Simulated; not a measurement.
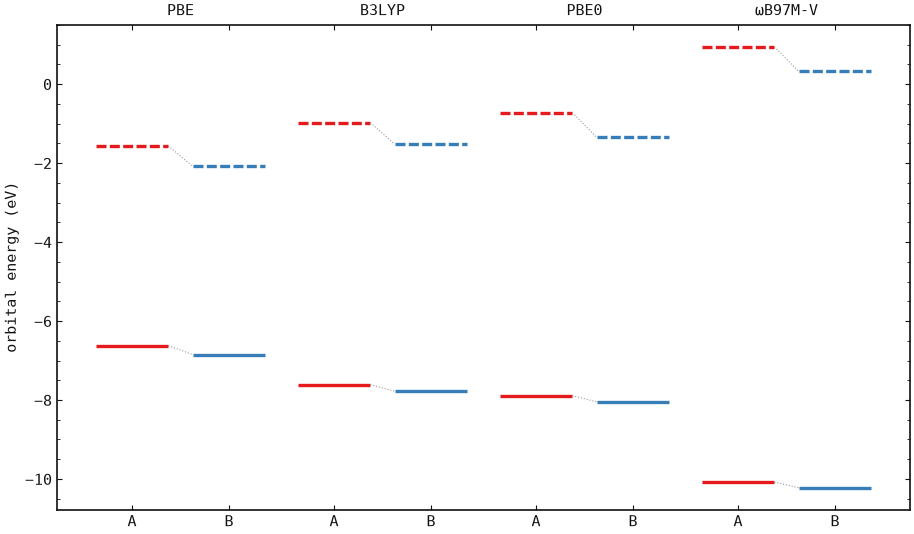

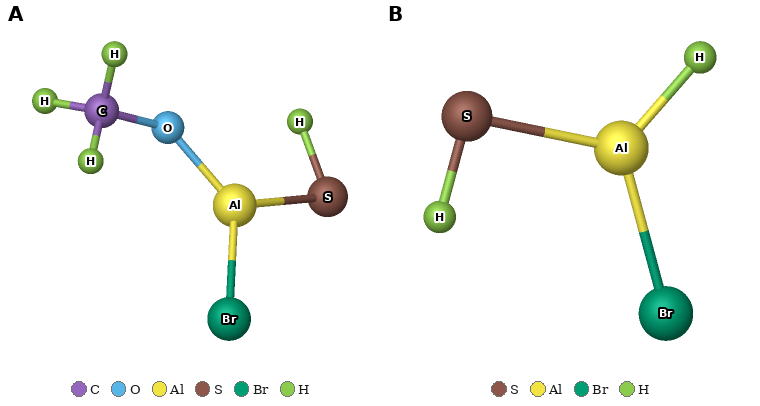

One change: A, CH₄AlBrOS (SMILES C[O][Al]([SH])[Br]), becomes B, AlH₂SBr (SMILES [SH][AlH][Br]). CH₃O (bound through O) on Al is replaced by H. HOMO (solid) and LUMO (dashed) computed in def2-TZVPP at PBE0-D4/def2-TZVP geometries, both minima by their frequencies, gas phase. Empty levels above zero depend strongly on the basis.

### What does the change do to HOMO and LUMO?

PBE: the HOMO falls by 0.22 eV, the LUMO falls by 0.52 eV, and the separation goes from 5.06 to 4.76 eV. B3LYP: the HOMO falls by 0.17 eV, the LUMO falls by 0.54 eV, and the separation goes from 6.64 to 6.26 eV. PBE0: the HOMO falls by 0.16 eV, the LUMO falls by 0.62 eV, and the separation goes from 7.17 to 6.70 eV. ωB97M-V: the HOMO falls by 0.14 eV, the LUMO falls by 0.62 eV, and the separation goes from 11.02 to 10.54 eV.

### Do the functionals agree on the effect?

They agree on the direction for both levels; the HOMO shift lies between −0.22 and −0.14 eV and the LUMO shift between −0.62 and −0.52 eV, while the separations themselves differ by up to 6.0 eV between functionals.

Caveats: one conformer of each flexible molecule.
